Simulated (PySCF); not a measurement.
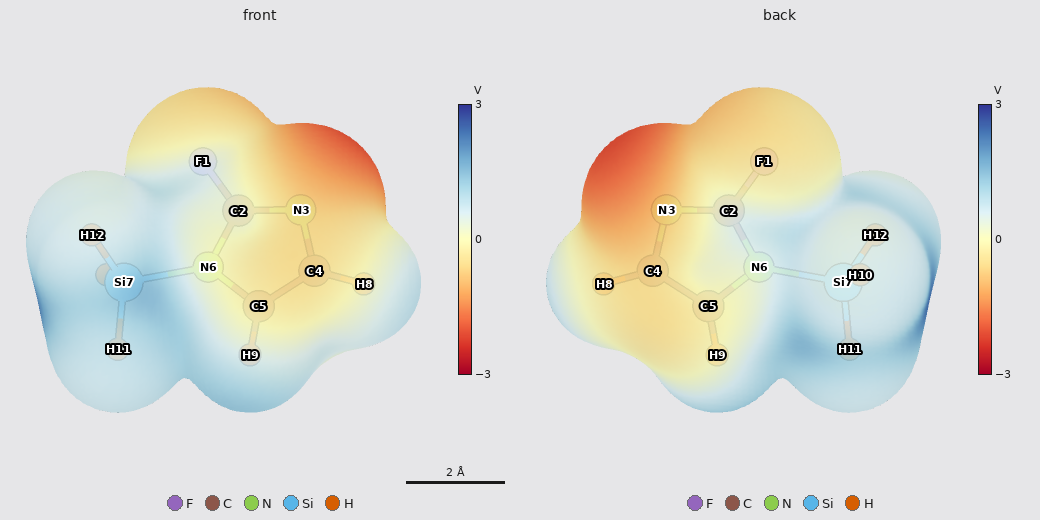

The picture shows: C₃H₅FN₂Si (SMILES Fc1nccn1[SiH3]). The electrostatic potential painted on the density surface at 0.002 e/bohr³, seen from the front and from behind; the colour scale runs from red (negative) to blue (positive).

Geometry: GFN2-xTB.

The calculation used PySCF 2.14.0, PBE0/pcSseg-1, SCF density, gas phase, non-relativistic.

Input file:

```
{"job": {"kind": "nmr", "xc": "PBE0", "basis": "pcSseg-1"}, "charge": 0, "multiplicity": 1}
F     -0.166032     2.179363    -0.805393
C      0.529623     1.119494    -0.418587
N      1.814963     1.034107    -0.393957
C      2.053004    -0.232911     0.072097
C      0.877930    -0.867456     0.312675
N     -0.135021     0.012784    -0.006817
Si    -1.884406    -0.165480     0.069929
H      3.058205    -0.580580     0.194444
H      0.660942    -1.849708     0.675752
H     -2.379182     0.018821    -1.290646
H     -2.064427    -1.524549     0.568552
H     -2.364402     0.855430     0.995924
```

Launched as:

```sh
OMP_NUM_THREADS=1 python probes_run.py task.json out
```

Question: Describe the electrostatic potential map.

Answer: The most negative region (about −2.1 V) lies over N3, the most positive (about +2.3 V) over Si7. N3 is a likely acceptor of a hydrogen bond.

Question: How polar is the molecule by this calculation?

Answer: Its dipole moment is 4.12 D.

The PBE0/pcSseg-1 NMR shielding run behind this (12 atoms in its input) took 20 s of wall time on one thread of Arm Neoverse V2, with a peak memory of 0.71 GiB. The host was shared with other jobs, which can slow a run.
